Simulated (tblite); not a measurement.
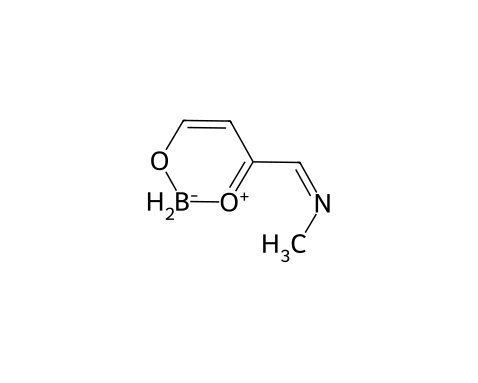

Figure made from data computed with tblite.

2D structure.

### Transcribe the drawing into SMILES.

C/N=C\C1=[O+][BH2-]OC=C1

### Give the formula, hydrogens included.

C5H8BNO2.

Cost: the GFN2-xTB harmonic vibrations run behind this (17 atoms in its input) needed 0.43 s of wall time on one thread of Arm Neoverse V2, with a peak memory of 0.18 GiB. The host was shared with other jobs, which can slow a run.
